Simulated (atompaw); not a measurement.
**Run report: Sc, pseudopotential generation**

System: scandium (Sc, Z = 21), core [Ar], reference valence 3d1.5 4s1.5 4p0, valence charge 3.
Method: PAW (atompaw) potential, LDA (PW92), scalar-relativistic, made with atompaw 4.2.0.5.

## Input file
```
Sc 21
LDA-PW scalarrelativistic loggrid 1500 logderivrange -2 5 176
4 4 3 0 0 0
4 0 1.5
4 1 0
3 2 1.5
0 0 0
c
c
c
v
c
c
v
v
2
3.00 2.90 2.75 1.80
y
0.25
n
y
1.7
n
y
1.75
n
custom polynom vanderbiltortho sinc
3 -0.5 troulliermartins
3.00
3.00
3.00
3.00
3.00
3.00
```

The lines that ask for output files, and the closing END, are left off the end of the input.

Hardware: 1 CPU thread, shared host.

Command:
```bash
atompaw < Sc.input > Sc.log
```

## Output
```
 Completed calculations for Sc (AE)

 Exchange-correlation type: LDA, Perdew-Wang correlation

 Radial integration grid is logarithmic
 r0 =   3.8866614E-04 h =   8.1619889E-03   n =      1500 rmax =   8.0000000E+01

 Scalar relativistic calculation

 AEatom converged in  38 iterations
   nz     =  21.00
   delta  =       8.652750064084E-17

 All Electron Orbital energies:
  n  l      occupancy      energy
  1  0      2.0000000E+00 -3.2217846E+02
  2  0      2.0000000E+00 -3.4613803E+01
  3  0      2.0000000E+00 -3.8938540E+00
  4  0      1.5000000E+00 -2.8800125E-01
  2  1      6.0000000E+00 -2.8373894E+01
  3  1      6.0000000E+00 -2.3459846E+00
  4  1      0.0000000E+00 -9.8184938E-02
  3  2      1.5000000E+00 -1.6547149E-01

 Total energy
   Total                    :    -1524.59223907885325

 ---
 Completed calculations for Sc (SC)

 Exchange-correlation type: LDA, Perdew-Wang correlation

 Radial integration grid is logarithmic
 r0 =   3.8866614E-04 h =   8.1619889E-03   n =      1500 rmax =   8.0000000E+01

 Scalar relativistic calculation

 SCatom converged in   3 iterations
   nz     =  21.00
   delta  =       6.010781354798E-17

 Valence Electron Orbital energies:
  n  l      occupancy      energy
   4  0      1.5000000E+00 -2.8800125E-01
   4  1      0.0000000E+00 -9.8184938E-02
   3  2      1.5000000E+00 -1.6547149E-01

 Total energy
   Total                    :    -1524.59223907894238
   Valence                  :      -75.39435406742984

 PAW parameters:
       lmax =            2
         rc =    3.0065182933998802
        irc =         1098
   rc_shape =    2.9099341450387826
    rc_vloc =    2.7708435742624768
    rc_core =    1.8124041556091046
   Vloc: Norm-conserving Troullier-Martins with l= 3;e=  -5.0000E-01
   Projector type: polynomial pseudization + Vanderbilt ortho.
   Sinc^2 compensation charge shape zeroed at   2.9099E+00

 Number of basis functions     6
 No.   n  nodes  l      Energy         Cp coeff         Occ
  1    4    3    0   -0.2880013E+00  0.6438679E+03  0.1500000E+01
  2  999    4    0    0.2500000E+00  0.6558891E+02  0.0000000E+00
  3    4    2    1   -0.9818494E-01  0.2847762E+03  0.0000000E+00
  4  999    3    1    0.1700000E+01  0.8662158E+00  0.0000000E+00
  5    3    0    2   -0.1654715E+00  0.1476146E+02  0.1500000E+01
  6  999    1    2    0.1750000E+01 -0.4516442E+01  0.0000000E+00

 Eigenvalues of overlap operator (in the basis of projectors):
    1        7.14200314E-02
    2        2.77357052E-01
    3        1.36892875E+00
    4        8.93647078E+02
    5        1.16649402E+03
    6        2.54266185E+03

 Orbital leakage outside PAW augmentation regions
   orb  is_core?  %out_of_sphere
   1 0    T           0.00
   2 0    T           0.00
   3 0    T           0.08
   4 0    F          68.61
   2 1    T           0.00
   3 1    T           0.41
   4 1    F          88.44
   3 2    F          19.27

 Summary of PAW energies
   Total valence energy     :    -75.39435488692639
   Smooth energy            :     -3.76708173398485
   One center               :    -71.62727315294154
   Smooth kinetic           :      1.44905873120050
   Vloc energy              :     -0.26717391775266
   Smooth exch-corr         :     -5.55668715022088
   One-center xc            :    -68.76620694202104
```

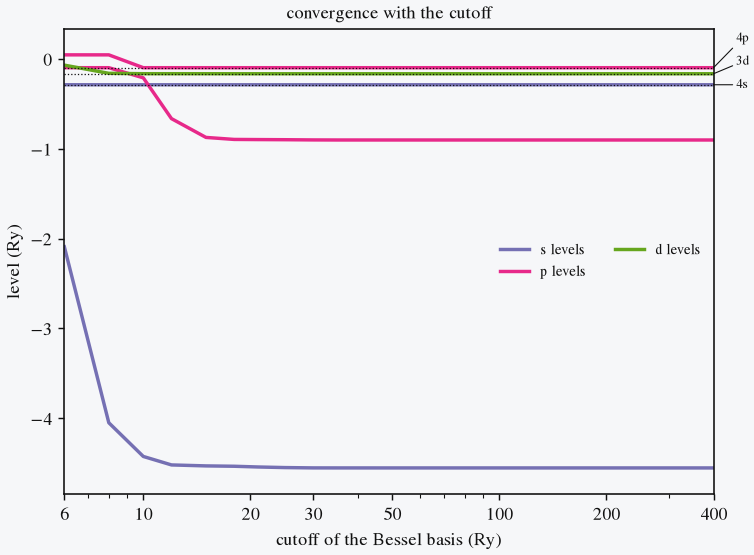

Figure 1. The pseudo-atom Hamiltonian at the reference potential is diagonalised in spherical Bessel functions (20 bohr box) up to the cutoff. Curves: the lowest levels of each channel that holds a bound state. Dotted lines: the all-electron valence levels.

- Ghost states: below the valence levels: s at -62.0 eV, p at -12.3 eV. A ghost is a state of the pseudo-atom that lies below a valence level of its channel, or is bound in a channel without one, and matches no all-electron valence level; bound levels above the valence ones can be real empty states. In Ry: s -4.55, p -0.90.
- All-electron valence levels: 4s: -0.29 Ry; 4p: -0.10 Ry; 3d: -0.17 Ry.
- Onset of the ghost: the lowest s curve lies clearly below the lowest valence level of its channel already at the lowest cutoff, 6 Ry, and ends at -4.55 Ry.

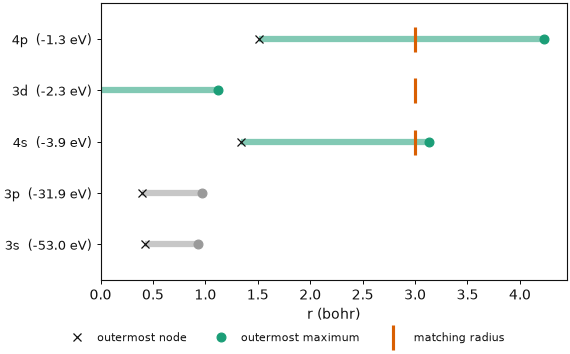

Figure 2. Outer shells of the all-electron reference atom: each bar runs from the outermost node (or the nucleus) to the outermost maximum of u(r); the tick is the radius chosen for the pseudo-wave. Shells without a tick have no pseudo-wave of their own. Levels, nodes and maxima are from ld1.x, scalar-relativistic.

- Radii against the shells: 4s: 3.00 bohr, between node and maximum; 3d: 3.00 bohr, outside the maximum; 4p: 3.00 bohr, between node and maximum.

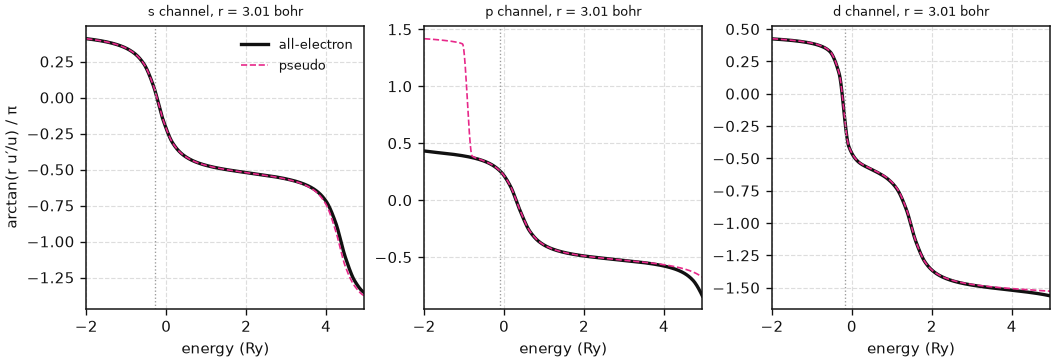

Figure 3. Unwrapped phase arctan(r u′/u) in units of π against energy, all-electron (solid) and pseudo (dashed); the pseudo phase is matched to the all-electron one at the reference energy. Here u = r R(r). A near-vertical step is a level narrower than the spacing of the points behind the curves. The dotted line marks the reference energy of the channel.

- Ghost states: Going away from the reference energies, the phases part by more than π/2 in: p at about -0.9 Ry (below its reference energy, pseudo phase higher, at the flagged ghost). Such a step is either a state that only one of the two atoms has or an ordinary level shifted in energy. The separate test gives: ghost states below the valence levels: s at -62.0 eV, p at -12.3 eV. The other bound ghosts lie below the range of the plot.
- Range over which the phases agree within 0.05 rad: s: up to about 3.9 Ry; p: between about -0.8 and 4.2 Ry; d: up to about 4.2 Ry.

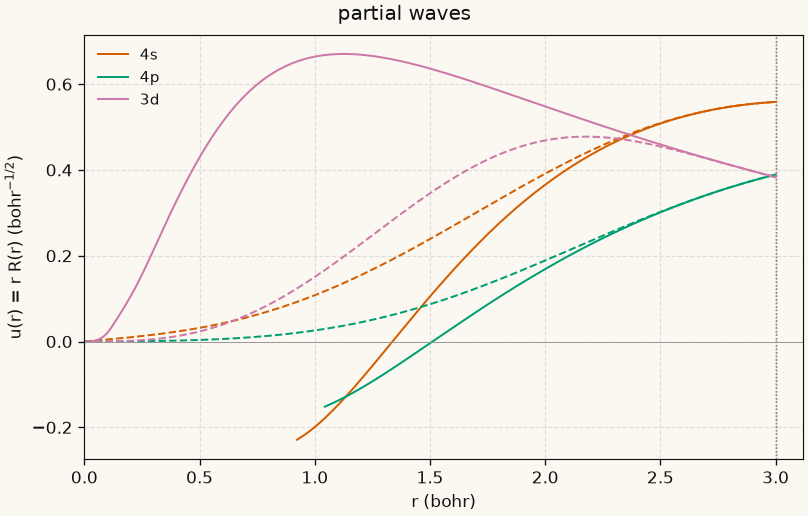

Figure 4. All-electron valence functions (solid) with their pseudo partners (dashed). Dotted lines mark the matching radii. The innermost oscillations of some all-electron curves aren't drawn. Pseudo-waves: 4s has no node; 4p has no node; 3d has no node.

## Summary

- outcome: generated, with a ghost state
- cutoffs needed: 8 Ry and 10 Ry (the cutoffs, on a coarse ladder, from which the occupation-weighted sum of valence levels, in a spherical-Bessel basis at the reference potential, stays within 10 and 1 mRy of its value at 400 Ry); ghost states and empty shells don't enter this sum
- ghost test: ghost states below the valence levels: s at -62.0 eV, p at -12.3 eV (spherical-Bessel basis up to 400 Ry, 20 bohr box)
- lowest eigenvalue of the overlap operator S in a Bessel basis (separate test): 0.17 (s channel)
- overlap eigenvalues printed by atompaw (projector basis): 0.0714, 0.277, 1.37, 894, 1.17e+03, 2.54e+03
- share of each valence orbital outside the PAW sphere: 4s 69 %, 4p 88 %, 3d 19 %
- range over which the phases arctan(r u′/u) at the test radius agree within 0.05 rad (a looser test near the poles than one of phase shifts): s: up to about 3.9 Ry; p: between about -0.8 and 4.2 Ry; d: up to about 4.2 Ry
- valence energy, all-electron and PAW: −75.3944 and −75.3944 Ry
- wall time: 5.3 s

## Remarks

The potential has a bound ghost state, so it can't be used as it stands.
